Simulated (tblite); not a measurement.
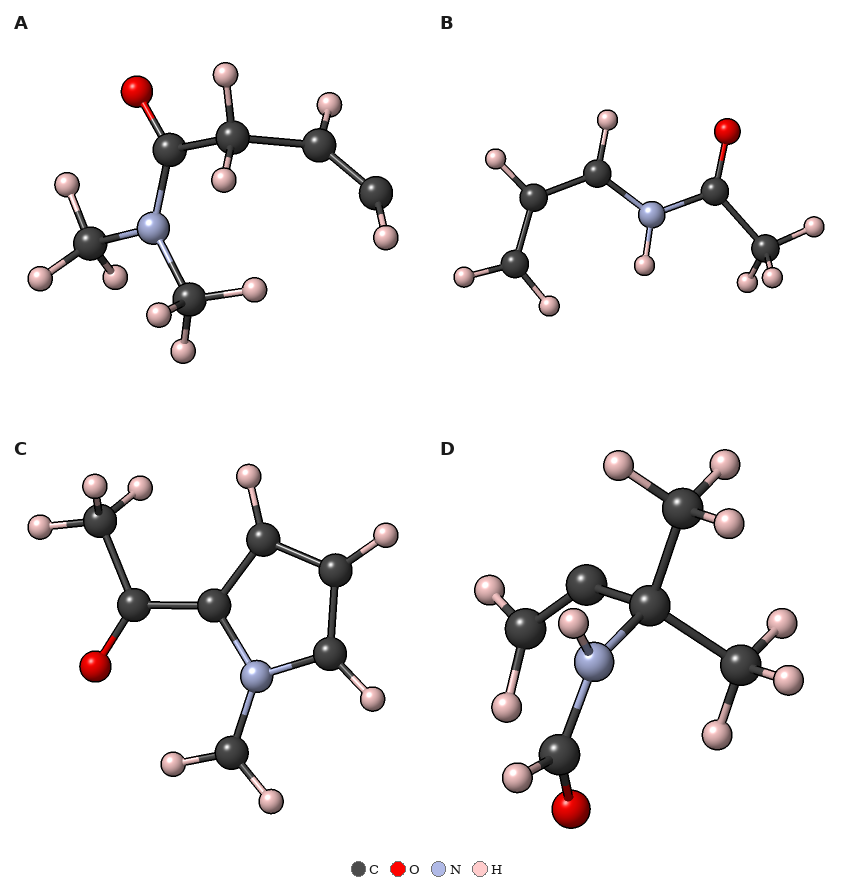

Simulated data, not a measurement (program: tblite).

```xyz
18
charge 0, multiplicity 2
C    -0.5424    1.8911    0.9536
C    -0.9160    0.9084    0.2016
C    -0.3606   -0.2473   -0.5228
C    -1.3863   -0.7914   -1.5246
C     0.0239   -1.3408    0.4839
N     0.8237    0.1587   -1.2987
C     1.9919    0.5851   -0.7908
O     2.2968    0.6580    0.3736
H     0.4964    2.0623    1.2446
H    -1.2462    2.6066    1.3534
H    -0.9751   -1.6413   -2.0660
H    -1.6720   -0.0174   -2.2346
H    -2.2785   -1.1138   -0.9950
H     0.4269   -2.2032   -0.0426
H     0.7752   -0.9597    1.1689
H    -0.8526   -1.6424    1.0503
H     0.6894    0.2266   -2.2955
H     2.6967    0.8669   -1.6005
```

### Which picture belongs to the input above?

D. The file holds C6H10NO, `C=[C]C(C)(C)NC=O`.

Cost: 4 timed runs behind this (inputs of 15 to 18 atoms) needed 0.34 to 0.84 s of wall time each, on one thread of various AMD EPYC and Arm Neoverse processors. The hosts were shared, so the times are rough.
